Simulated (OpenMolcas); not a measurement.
CH₄F₂OSi: excited-state calculation (part 1 of 3)

The run: excited-state calculation of CH₄F₂OSi. Method and program: NEVPT2/ANO-L-VDZP (OpenMolcas 26.06).

The geometry comes from this level: PBE0-D4/def2-TZVP.

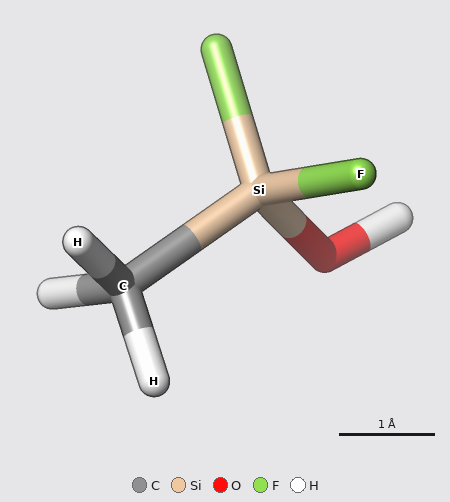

**Figure 1.** The input geometry (stick view, seen at a tilt).

Results in brief

- outcome: converged
- total energy: −604.024669 hartree
- basis functions: 94
- hardware: 1 thread of AMD EPYC (Zen 3), 192 GiB of memory available, shared host
- wall time: 11 s
- peak memory: 0.085 GiB

Input file
```
* CH4F2OSi NEVPT2
&gateway
coord
9
angstrom
C       -1.189400       0.338900      -0.162200
Si       0.580100      -0.130700      -0.192500
O        1.083400      -0.479900       1.308000
F        0.827400      -1.374000      -1.151900
F        1.471900       1.032700      -0.807900
H       -1.795500      -0.480100       0.229600
H       -1.342100       1.213300       0.473300
H       -1.540100       0.577500      -1.168100
H        1.992700      -0.743900       1.454700
basis=ANO-L-VDZP
group=NoSym
ricd
&seward
&rasscf
fileorb=$CurrDir/step2.RasOrb
spin=1
nactel=4 0 0
inactive=23
ras2=4
ciroot=3 3 1
orblisting=Nothing
&caspt2
pc-nevpt2
multistate=all
```

Command:
```bash
export MOLCAS_MEM=1860
pymolcas step12.input > step12.log
```

The program's output
```
--- Start Module: gateway ---

                                              &GATEWAY

                       available to each process: 1.9 GB of memory, 1 thread

++    Symmetry information:
      ---------------------

                    Character Table for C1

                             E
                    a        1  x, y, xy, Rz, z, xz, Ry, yz, Rx, I
--

++    Basis set information:
      ----------------------

      Basis set label: C.ANO-L...3S2P1D.

      Electronic valence basis set:
      ------------------
      Associated Effective Charge   6.000000 au
      Associated Actual Charge      6.000000 au
      Nuclear Model: Point charge

      Shell  nPrim  nBasis  Cartesian Spherical Contaminant
         s      14       3        X
         p       9       2        X
         d       4       1                 X

      Basis set label: SI.ANO-L...4S3P1D.

      Electronic valence basis set:
      ------------------
      Associated Effective Charge  14.000000 au
      Associated Actual Charge     14.000000 au
      Nuclear Model: Point charge

      Shell  nPrim  nBasis  Cartesian Spherical Contaminant
         s      17       4        X
         p      12       3        X
         d       5       1                 X

      Basis set label: O.ANO-L...3S2P1D.

      Electronic valence basis set:
      ------------------
      Associated Effective Charge   8.000000 au
      Associated Actual Charge      8.000000 au
      Nuclear Model: Point charge

      Shell  nPrim  nBasis  Cartesian Spherical Contaminant
         s      14       3        X
         p       9       2        X
         d       4       1                 X

      Basis set label: F.ANO-L...3S2P1D.

      Electronic valence basis set:
      ------------------
      Associated Effective Charge   9.000000 au
      Associated Actual Charge      9.000000 au
      Nuclear Model: Point charge

      Shell  nPrim  nBasis  Cartesian Spherical Contaminant
         s      14       3        X
         p       9       2        X
         d       4       1                 X

      Basis set label: H.ANO-L...2S1P.

      Electronic valence basis set:
      ------------------
      Associated Effective Charge   1.000000 au
      Associated Actual Charge      1.000000 au
      Nuclear Model: Point charge

      Shell  nPrim  nBasis  Cartesian Spherical Contaminant
         s       8       2        X
         p       4       1        X
--

++    Molecular structure info:
      -------------------------

                    ************************************************
                    **** Cartesian Coordinates / bohr, angstrom ****
                    ************************************************

     Center  Label                x              y              z                     x              y              z
        1      C1              -2.247640       0.640428      -0.306514             -1.189400       0.338900      -0.162200
        2      SI2              1.096230      -0.246987      -0.363772              0.580100      -0.130700      -0.192500
        3      O3               2.047329      -0.906880       2.471762              1.083400      -0.479900       1.308000
        4      F4               1.563559      -2.596484      -2.176776              0.827400      -1.374000      -1.151900
        5      F5               2.781488       1.951520      -1.526710              1.471900       1.032700      -0.807900
        6      H6              -3.393003      -0.907258       0.433881             -1.795500      -0.480100       0.229600
        7      H7              -2.536201       2.292805       0.894407             -1.342100       1.213300       0.473300
        8      H8              -2.910367       1.091317      -2.207389             -1.540100       0.577500      -1.168100
        9      H9               3.765657      -1.405767       2.748985              1.992700      -0.743900       1.454700

                    ***************************************
                    *    InterNuclear Distances / bohr    *
                    ***************************************

               1 C1            2 SI2           3 O3            4 F4            5 F5            6 H6
    1 C1       0.000000
    2 SI2      3.460094        0.000000
    3 O3       5.344131        3.062728        0.000000
    4 F4       5.338607        3.004249        4.969677        0.000000
    5 F5       5.338536        3.004322        4.969629        4.752923        0.000000
    6 H6       2.062855        4.607106        5.809490        5.851199        7.081022        0.000000
    7 H7       2.062966        4.607398        5.808165        7.081338        5.852871        3.344636
    8 H8       2.062968        4.608992        7.103942        5.798002        5.796593        3.347170
    9 H9       7.048598        4.261205        1.810633        5.525410        5.524629        7.540201

               7 H7            8 H8            9 H9
    7 H7       0.000000
    8 H8       3.347344        0.000000
    9 H9       7.538721        8.681611        0.000000

                    *******************************************
                    *    InterNuclear Distances / angstrom    *
                    *******************************************

               1 C1            2 SI2           3 O3            4 F4            5 F5            6 H6
    1 C1       0.000000
    2 SI2      1.831003        0.000000
    3 O3       2.827992        1.620726        0.000000
    4 F4       2.825069        1.589780        2.629840        0.000000
    5 F5       2.825032        1.589819        2.629814        2.515138        0.000000
    6 H6       1.091616        2.437975        3.074250        3.096321        3.747115        0.000000
    7 H7       1.091674        2.438130        3.073549        3.747283        3.097206        1.769905
    8 H8       1.091675        2.438973        3.759244        3.068171        3.067425        1.771246
    9 H9       3.729957        2.254933        0.958146        2.923921        2.923508        3.990103

               7 H7            8 H8            9 H9
    7 H7       0.000000
    8 H8       1.771338        0.000000
    9 H9       3.989319        4.594111        0.000000

                    **************************************
                    *    Valence Bond Angles / degree    *
                    **************************************
                          Atom centers                 Phi
                      6 H6       1 C1       7 H7       108.32
                      6 H6       1 C1       8 H8       108.44
                      7 H7       1 C1       8 H8       108.45
--

            Nuclear Potential Energy            263.48915649 au

--- Stop Module: gateway /rc=_RC_ALL_IS_WELL_ ---
--- Module gateway spent 1 second ---

--- Start Module: seward ---

                                              &SEWARD

                       available to each process: 1.9 GB of memory, 1 thread

               SEWARD will generate:
                  Multipole Moment integrals up to order  2
                  Kinetic Energy integrals
                  Nuclear Attraction integrals (point charge)
                  One-Electron Hamiltonian integrals
                  Velocity integrals
                  Orbital angular momentum around (  1.1620  -0.2541  -0.4367 )
                  Velocity quadrupole around (  1.1620  -0.2541  -0.4367 )
                  RI decomposed two-electron repulsion integrals stored Cholesky style
                   - acCD auxiliary basis
                   - CD Threshold:   1.00E-04

                   Integrals are discarded if absolute value <: 1.00E-14
                   Integral cutoff threshold is set to       <: 1.00E-16

            Nuclear Potential Energy            263.48915649 au

      Basis set specifications :
      Symmetry species         a
      Basis functions           94

--- Stop Module: seward /rc=_RC_ALL_IS_WELL_ ---
--- Module seward spent 2 seconds ---

--- Start Module: rasscf ---

                                              &RASSCF

                       available to each process: 1.9 GB of memory, 1 thread

      Header of the ONEINT file:
      --------------------------

      OrdInt status: non-squared

      Cartesian coordinates in angstrom:
      -----------------------------------------------------
      No.  Label        X            Y            Z
      -----------------------------------------------------
       1   C1        -1.18940000   0.33890000  -0.16220000
       2   SI2        0.58010000  -0.13070000  -0.19250000
       3   O3         1.08340000  -0.47990000   1.30800000
       4   F4         0.82740000  -1.37400000  -1.15190000
       5   F5         1.47190000   1.03270000  -0.80790000
       6   H6        -1.79550000  -0.48010000   0.22960000
       7   H7        -1.34210000   1.21330000   0.47330000
       8   H8        -1.54010000   0.57750000  -1.16810000
       9   H9         1.99270000  -0.74390000   1.45470000
      -----------------------------------------------------
      Nuclear repulsion energy =  263.48915649

++    Wave function specifications:
      -----------------------------

      Number of closed shell electrons          46
      Number of electrons in active shells       4
      Max number of holes in RAS1 space          0
      Max nr of electrons in RAS3 space          0
      Number of inactive orbitals               23
      Number of active orbitals                  4
      Number of secondary orbitals              67
      Spin quantum number                      0.0
      State symmetry                             1
--

++    Orbital specifications:
      -----------------------

      Symmetry species                           1
                                                 a
      Frozen orbitals                            0
      Inactive orbitals                         23
      Active orbitals                            4
      RAS1 orbitals                              0
      RAS2 orbitals                              4
      RAS3 orbitals                              0
      Secondary orbitals                        67
      Deleted orbitals                           0
      Number of basis functions                 94
--

++    CI expansion specifications:
      ----------------------------

      Number of CSFs                            20
      Number of spin combinations               21
      Number of determinants                    36
      Number of root(s) required                 3
      Root chosen for geometry opt.              3
      CI roots used                              1     2     3
      weights                                0.333 0.333 0.333
      highest root included in the CI            3
      max. size of the explicit Hamiltonian     20
--

++    Optimization specifications:
      ----------------------------

      RASSCF algorithm: LK RI/DF
      Maximum number of macro iterations       200
      Maximum number of SX iterations          100
      Threshold for RASSCF energy            1.000E-08
      Threshold for max MO rotation          1.000E-01
      Threshold for max BLB element          1.000E-04
      Level shift parameter                  5.000E-01
      Make Quasi-Newton update
--

      The MO-coefficients are taken from the file:
      step2.RasOrb
      Title: RASSCF average (pseudo-natural) orbitals

      Total molecular charge    0.00

      ************************************************************************************************************************
      *                                            Wave function control section                                             *
      ************************************************************************************************************************

                                         RASSCF iterations: Energy and convergence statistics
                                         ----------------------------------------------------

          iter iter root      energy       change     param      element    value   shift minimum  type update hh:mm:ss
 Nr of preliminary CI iterations:   1
        1   1    4    0  -602.96662233    0.00E+00   1.81E-05   26  31 1 -5.87E-06   0.35   0.00    SX    NO    0:00:00
        2   1    3    0  -602.96662233   -3.82E-10  -8.83E-06   26  31 1 -4.35E-06   0.35   0.00    SX    NO    0:00:00
        3   1    3    0  -602.96662233   -1.58E-10  -6.57E-06   26  31 1 -3.24E-06   0.35   0.00    SX    NO    0:00:00
        4   1    3    0  -602.96662233   -7.98E-11  -5.28E-06   26  31 1 -2.42E-06   0.35   0.00    SX    NO    0:00:00
      Convergence after  4 iterations
        5   1    3    0  -602.96662233   -4.74E-11  -5.28E-06   26  31 1 -1.82E-06   0.35   0.00    SX    NO    0:00:00
```
